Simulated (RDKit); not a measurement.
# CH2BrNSi (SMILES BrC1=N[SiH2]1) at 3 levels

Wanted: a comparison of 3 runs (MMFF94, UFF, extended Hückel) of CH2BrNSi. Input form: a Python script.

The calculation is run with RDKit 2026.09.1.

1 further run of the same task is left out (set aside as unsound or not needed).

## (1) Starting point

CH2BrNSi: 6 atoms, total charge 0, spin state singlet. SMILES: `BrC1=N[SiH2]1`. The shape is that of a GFN2-xTB optimisation.

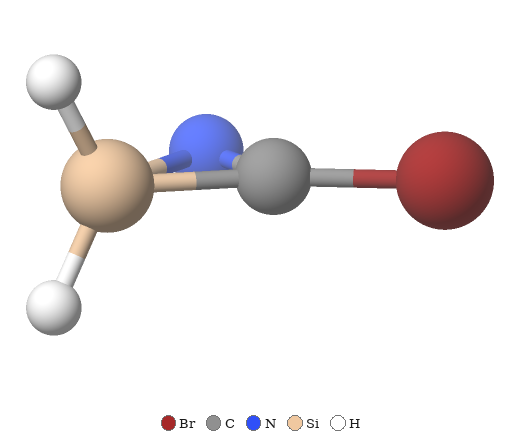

The structure, seen from a chosen angle (bromine red, carbon grey, nitrogen blue, silicon light orange, hydrogen white).

## (2) A single-point energy at MMFF94 (run 1)

The input, mol.xyz:

```xyz
6

Br    -0.142900    -2.730340     0.399660
C     -0.189480    -0.901210     0.039340
N     -1.051990    -0.219840    -0.624580
Si     0.226860     0.892030    -0.016700
H      1.245910     1.291340    -0.958060
H     -0.088400     1.668030     1.160340
```

The input, job.py:

```python
# MMFF94 energy with RDKit
import json
import numpy as np
from rdkit import Chem
from rdkit.Chem import AllChem
from rdkit.Chem import rdDetermineBonds

mol = Chem.MolFromXYZFile("mol.xyz")
rdDetermineBonds.DetermineBonds(mol, charge=0)
print("perceived SMILES:", Chem.MolToSmiles(Chem.RemoveHs(mol)))
symbols = [a.GetSymbol() for a in mol.GetAtoms()]
start = mol.GetConformer().GetPositions().copy()

props = AllChem.MMFFGetMoleculeProperties(mol, mmffVariant="MMFF94")
ff = AllChem.MMFFGetMoleculeForceField(mol, props)
e = ff.CalcEnergy()
g = np.array(ff.CalcGrad()).reshape(-1, 3)
print(f"MMFF94 energy {e:.5f} kcal/mol, gradient norm {np.linalg.norm(g):.4f} kcal/mol/angstrom")
print("atom  type  charge   gradient")
for i, a in enumerate(symbols):
    print(f"{a:<2}{i + 1:<3} {props.GetMMFFAtomType(i):4d} {props.GetMMFFPartialCharge(i):8.4f}  " + " ".join(f"{c:9.4f}" for c in g[i]))
names = ["Bond", "Angle", "StretchBend", "Oop", "Torsion", "VdW", "Ele"]
terms = []
for name in names:
    for other in names:
        getattr(props, f"SetMMFF{other}Term")(other == name)
    terms.append(AllChem.MMFFGetMoleculeForceField(mol, props).CalcEnergy())
    print(f"{name:<12} {terms[-1]:11.5f} kcal/mol")
json.dump(dict(symbols=symbols, start=start.tolist(), energy=e, gradient=g.tolist(), charges_other=[props.GetMMFFPartialCharge(i) for i in range(len(symbols))], atom_types=[str(props.GetMMFFAtomType(i)) for i in range(len(symbols))], energy_term_names=names, energy_terms=terms), open("results.json", "w"))
```

The run is started by

```console
$ python job.py
```

The log of the run:

```text
perceived SMILES: BrC1=N[SiH2]1
MMFF94 energy 32.98567 kcal/mol, gradient norm 110.0096 kcal/mol/angstrom
atom  type  charge   gradient
Br1     13  -0.1430    -7.5636  -51.7029    4.8205
C 2      3   0.4040     9.7374  -26.5324   10.0930
N 3      9  -0.8500   -15.9418    0.7819  -10.0040
Si4     19   0.9890    16.2491   85.4875   -5.2138
H 5      5  -0.2000    -9.2659   -1.8512   12.8026
H 6      5  -0.2000     6.7848   -6.1830  -12.4983
Bond             1.95328 kcal/mol
Angle           32.06989 kcal/mol
StretchBend     -4.12246 kcal/mol
Oop              0.00096 kcal/mol
Torsion          0.00023 kcal/mol
VdW             -0.07143 kcal/mol
Ele              3.15520 kcal/mol
```

It took 0.26 s on 1 thread of Arm Neoverse N1, shared host.

## (3) A single-point energy at UFF (run 2)

mol.xyz is that of step 2.

The input, job.py:

```python
import json
import numpy as np
from rdkit import Chem
from rdkit.Chem import AllChem
from rdkit.Chem import rdDetermineBonds

molecule = Chem.MolFromXYZFile("mol.xyz")
rdDetermineBonds.DetermineBonds(molecule, charge=0)
print("perceived SMILES:", Chem.MolToSmiles(Chem.RemoveHs(molecule)))
symbols = [a.GetSymbol() for a in molecule.GetAtoms()]
start = molecule.GetConformer().GetPositions().copy()

ff = AllChem.UFFGetMoleculeForceField(molecule)
e = ff.CalcEnergy()
g = np.array(ff.CalcGrad()).reshape(-1, 3)
print(f"UFF energy {e:.5f} kcal/mol, gradient norm {np.linalg.norm(g):.4f} kcal/mol/angstrom")
json.dump(dict(symbols=symbols, start=start.tolist(), energy=e, gradient=g.tolist()), open("results.json", "w"))
```

The run is started by

```console
$ python job.py
```

The log of the run:

```text
perceived SMILES: BrC1=N[SiH2]1
UFF energy 170.54753 kcal/mol, gradient norm 302.4874 kcal/mol/angstrom
```

It took 0.26 s on 1 thread of Arm Neoverse N1, shared host.

## (4) Energy and one-electron properties at extended Hückel (run 3)

mol.xyz is that of step 3.

The input, run.py:

```python
# eht eht with RDKit
import json
import numpy as np
from rdkit import Chem
from rdkit.Chem import AllChem
from rdkit.Chem import rdDetermineBonds
from rdkit.Chem import rdEHTTools

molecule = Chem.MolFromXYZFile("mol.xyz")
symbols = [a.GetSymbol() for a in molecule.GetAtoms()]
start = molecule.GetConformer().GetPositions().copy()

ok, res = rdEHTTools.RunMol(molecule, keepOverlapAndHamiltonianMatrices=True)
if not ok:
    raise RuntimeError("the extended Hueckel run failed")
eps = np.array(res.GetOrbitalEnergies())
nel = res.numElectrons
homo = (nel + 1) // 2 - 1
print(f"{res.numOrbitals} orbitals, {nel} valence electrons, sum of one-electron energies {res.totalEnergy:.4f} eV")
for i in range(max(0, homo - 5), min(len(eps), homo + 6)):
    print(f"{i + 1:4d} {eps[i]:10.4f} eV", "(HOMO)" if i == homo else "(LUMO)" if i == homo + 1 else "")
q = np.array(res.GetAtomicCharges())
print("Mulliken charges:", " ".join(f"{a}{i + 1}={c:+.3f}" for i, (a, c) in enumerate(zip(symbols, q))))
op = res.GetReducedOverlapPopulationMatrix()
pairs = [(k, i, op[i * (i + 1) // 2 + k]) for i in range(len(symbols)) for k in range(i) if abs(op[i * (i + 1) // 2 + k]) > 0.1]
print("reduced overlap populations above 0.1")
for k, i, p in pairs:
    print(f"  {symbols[k]}{k + 1}-{symbols[i]}{i + 1} {p:7.3f}")
json.dump(dict(symbols=symbols, start=start.tolist(), energy=res.totalEnergy * 23.060548, homo=eps[homo], lumo=eps[homo + 1] if homo + 1 < len(eps) else None, orbital_energies=eps.round(4).tolist(), charges_mulliken=q.tolist(), bond_orders=[[k + 1, i + 1, round(p, 4)] for k, i, p in pairs], nel=nel), open("results.json", "w"))
```

The run is started by

```console
$ python run.py
```

The log of the run:

```text
18 orbitals, 22 valence electrons, sum of one-electron energies -374.9146 eV
   6   -14.8473 eV
   7   -14.3506 eV
   8   -14.2211 eV
   9   -13.0587 eV
  10   -12.9514 eV
  11   -11.4240 eV (HOMO)
  12    -8.5811 eV (LUMO)
  13    -4.5999 eV
  14     4.0825 eV
  15     9.3208 eV
  16    10.3810 eV
Mulliken charges: Br1=+0.123 C2=+0.366 N3=-1.334 Si4=+1.187 H5=-0.171 H6=-0.171
reduced overlap populations above 0.1
  Br1-C2   0.784
  C2-N3   1.057
  C2-Si4   0.561
  N3-Si4   0.326
  Si4-H5   0.755
  Si4-H6   0.755
```

It took 0.26 s on 1 thread of Arm Neoverse N1, shared host.

Atomic charges (e):

```csv
atom,Mulliken
Br1,+0.123
C2,+0.366
N3,-1.334
Si4,+1.187
H5,-0.171
H6,-0.171
```

## (5) All runs side by side

```csv
run,level,task,energy (Eh),largest force (eV/Å),wall time
1,MMFF94,energy,0.052566,3.780,0.26 s
2,UFF,energy,0.271785,10.043,0.26 s
3,extended Hückel,properties,-13.777857,–,0.26 s
```

## (6) What came out

| quantity | value |
| --- | --- |
| run 3: sum of orbital energies | -13.77786 Eh |
| run 3: HOMO energy | -11.42 eV |
| run 3: LUMO energy | -8.58 eV |
| run 3: HOMO–LUMO gap | 2.84 eV |

**Reading.** Force-field and semi-empirical energies have zeros of their own, so their totals don't compare. All runs together took 0.78 s, the longest 0.26 s.
